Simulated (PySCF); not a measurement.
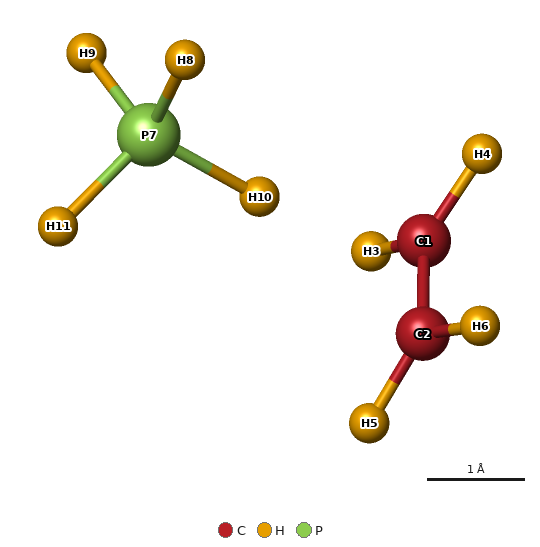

The structure as given in the input (ball-and-stick view, seen at a tilt; atoms are numbered from 1 in the order of the input).

**NMR shielding calculation, with input and output: C2H8P (charge +1)**

C2H8P, charge +1, SMILES C=C.[PH4+], computed with GIAO PBE0/pcSseg-2 NMR shielding, non-relativistic, gas phase (PySCF 2.14.0).

The geometry comes from this level: PBE0-D3(BJ)/def2-SVPD. Figures and captions count atoms from 1; the log counts them from 0 in places.

## Input file
```
{"job": {"kind": "nmr", "xc": "PBE0", "basis": "pcSseg-2"}, "charge": 1, "multiplicity": 1, "parts": [{"atoms": "0-5", "charge": 0, "multiplicity": 1}, {"atoms": "6-10", "charge": 1, "multiplicity": 1}]}
C     -0.492540    -0.064705     0.215773
C      0.836101     0.012770     0.074073
H     -1.135981     0.801986     0.041466
H     -0.977261    -0.979178     0.568651
H      1.324728     0.945210    -0.221516
H      1.485850    -0.835708     0.305290
P     -0.184584    -1.050894    -3.294831
H      0.087975    -2.424204    -3.457773
H     -1.500764    -0.817468    -3.742368
H     -0.028191    -0.644717    -1.911136
H      0.689795    -0.335863    -4.138177
```

The first line tells a small driver script what to run in PySCF; the rest is the geometry in Å.

Machine: 1 CPU thread, shared host.

Run as:
```bash
OMP_NUM_THREADS=1 python <driver script> task.json out
```

## Output
```
coarse grid: 8760 points
cycle   1  E = -421.8198199764  dE =  1.228e-01  |g| = 3.235e-01  |ddm| = 2.011e+00
cycle   2  E = -421.8210819606  dE = -1.262e-03  |g| = 3.337e-01  |ddm| = 6.556e-01
cycle   3  E = -421.8514348700  dE = -3.035e-02  |g| = 2.955e-02  |ddm| = 3.331e-01
cycle   4  E = -421.8516362527  dE = -2.014e-04  |g| = 1.178e-02  |ddm| = 2.857e-02
cycle   5  E = -421.8516654694  dE = -2.922e-05  |g| = 1.110e-03  |ddm| = 8.742e-03
cycle   6  E = -421.8516655904  dE = -1.210e-07  |g| = 9.020e-04  |ddm| = 1.346e-03
final grid: 77320 points
cycle   7  E = -421.8567362671  dE = -5.260e-05  |g| = 5.386e-03  |ddm| = 2.774e-02
cycle   8  E = -421.8567336391  dE =  2.628e-06  |g| = 6.294e-03  |ddm| = 8.372e-03
cycle   9  E = -421.8567438906  dE = -1.025e-05  |g| = 7.853e-04  |ddm| = 4.684e-03
cycle  10  E = -421.8567440275  dE = -1.369e-07  |g| = 2.805e-04  |ddm| = 6.567e-04
cycle  11  E = -421.8567440476  dE = -2.013e-08  |g| = 5.068e-05  |ddm| = 2.013e-04
cycle  12  E = -421.8567440482  dE = -5.740e-10  |g| = 6.782e-06  |ddm| = 3.793e-05
converged SCF energy = -421.8567440482

GIAO shielding tensors (ppm)
atom      isotropic    diamagn.    paramagn.     s11        s22        s33       span
  0 C       36.033     255.068    -219.035    -94.483     31.821    170.761    265.244
  1 C       35.692     254.998    -219.306    -94.830     31.150    170.755    265.585
  2 H       24.712      31.403      -6.692     21.048     25.496     27.590      6.542
  3 H       24.706      31.179      -6.472     21.077     25.472     27.570      6.493
  4 H       24.689      31.070      -6.381     21.041     25.432     27.594      6.553
  5 H       24.686      30.848      -6.162     21.068     25.410     27.578      6.510
  6 P      449.313     965.471    -516.158    447.446    449.270    451.224      3.778
  7 H       25.787      25.384       0.404     22.413     22.833     32.116      9.702
  8 H       25.872      25.657       0.216     22.543     22.866     32.208      9.665
  9 H       18.279      23.841      -5.562      7.894     10.648     36.295     28.400
 10 H       25.831      25.415       0.416     22.479     22.830     32.184      9.705

== part 1 alone, relaxed ==
coarse grid: 4656 points
cycle   1  E = -78.4919500721  dE = -1.248e-02  |g| = 2.743e-01  |ddm| = 1.468e+00
cycle   2  E = -78.4904530171  dE =  1.497e-03  |g| = 2.862e-01  |ddm| = 3.502e-01
cycle   3  E = -78.5123083648  dE = -2.186e-02  |g| = 5.456e-03  |ddm| = 1.782e-01
cycle   4  E = -78.5123176485  dE = -9.284e-06  |g| = 5.725e-04  |ddm| = 6.245e-03
final grid: 43904 points
cycle   5  E = -78.5133061181  dE = -3.847e-05  |g| = 4.462e-03  |ddm| = 2.061e-02
cycle   6  E = -78.5133057392  dE =  3.789e-07  |g| = 4.642e-03  |ddm| = 5.300e-03
cycle   7  E = -78.5133113767  dE = -5.637e-06  |g| = 7.840e-05  |ddm| = 2.871e-03
cycle   8  E = -78.5133113779  dE = -1.204e-09  |g| = 2.335e-05  |ddm| = 8.558e-05
cycle   9  E = -78.5133113779  dE = -8.711e-11  |g| = 8.009e-06  |ddm| = 1.767e-05
converged SCF energy = -78.5133113779

GIAO shielding tensors (ppm)
atom      isotropic    diamagn.    paramagn.     s11        s22        s33       span
  0 C       49.247     252.443    -203.197    -79.110     59.115    167.735    246.845
  1 C       49.247     252.443    -203.196    -79.109     59.116    167.734    246.843
  2 H       25.493      30.638      -5.145     22.569     25.413     28.496      5.928
  3 H       25.493      30.637      -5.144     22.569     25.414     28.496      5.927
  4 H       25.493      30.638      -5.145     22.569     25.414     28.496      5.927
  5 H       25.493      30.636      -5.144     22.569     25.414     28.496      5.927

== part 2 alone, relaxed ==
coarse grid: 4104 points
cycle   1  E = -343.3131224381  dE =  1.455e-01  |g| = 2.078e-01  |ddm| = 1.377e+00
cycle   2  E = -343.3228543160  dE = -9.732e-03  |g| = 1.448e-01  |ddm| = 2.726e-01
cycle   3  E = -343.3268090544  dE = -3.955e-03  |g| = 1.072e-02  |ddm| = 1.210e-01
cycle   4  E = -343.3268216102  dE = -1.256e-05  |g| = 1.534e-03  |ddm| = 5.640e-03
cycle   5  E = -343.3268223017  dE = -6.914e-07  |g| = 3.203e-04  |ddm| = 1.788e-03
final grid: 33416 points
cycle   6  E = -343.3310246079  dE = -1.426e-05  |g| = 1.701e-03  |ddm| = 1.367e-02
cycle   7  E = -343.3310249553  dE = -3.474e-07  |g| = 1.361e-03  |ddm| = 2.272e-03
cycle   8  E = -343.3310252984  dE = -3.431e-07  |g| = 4.585e-05  |ddm| = 1.034e-03
cycle   9  E = -343.3310252989  dE = -5.512e-10  |g| = 9.776e-06  |ddm| = 6.204e-05
converged SCF energy = -343.3310252989

GIAO shielding tensors (ppm)
atom      isotropic    diamagn.    paramagn.     s11        s22        s33       span
  0 P      435.263     965.350    -530.087    435.257    435.260    435.270      0.013
  1 H       25.146      25.953      -0.807     21.857     21.857     31.723      9.866
  2 H       25.146      25.955      -0.809     21.857     21.857     31.723      9.866
  3 H       25.146      25.956      -0.810     21.857     21.857     31.723      9.866
  4 H       25.146      25.956      -0.810     21.857     21.857     31.723      9.866
```

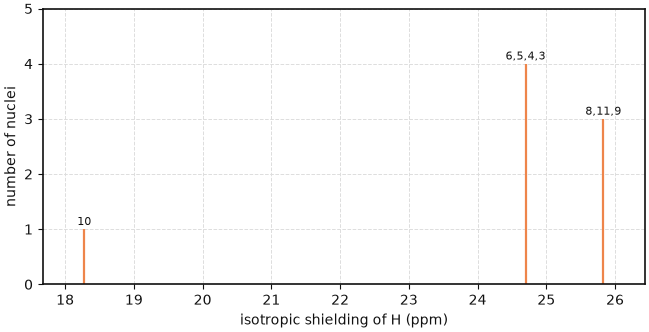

Isotropic shieldings of the hydrogen nuclei in this fixed geometry, labelled by atom number; shielding grows to the right, so chemical shift grows to the left. The least shielded is H10 (18.3 ppm), the most shielded H9 (25.9 ppm).

## Results in brief

- outcome: converged
- total energy: −421.856744 hartree
- HOMO: −12.23 eV
- LUMO: −5.61 eV
- isotropic shielding, C: 35.7 to 36.0 ppm
- isotropic shielding, H: 18.3 to 25.9 ppm
- isotropic shielding, P: 449.3 ppm
- wall time: 31 s
- peak memory: 0.79 GiB

Hardware: one thread of Arm Neoverse V1. The machine was shared with other jobs.
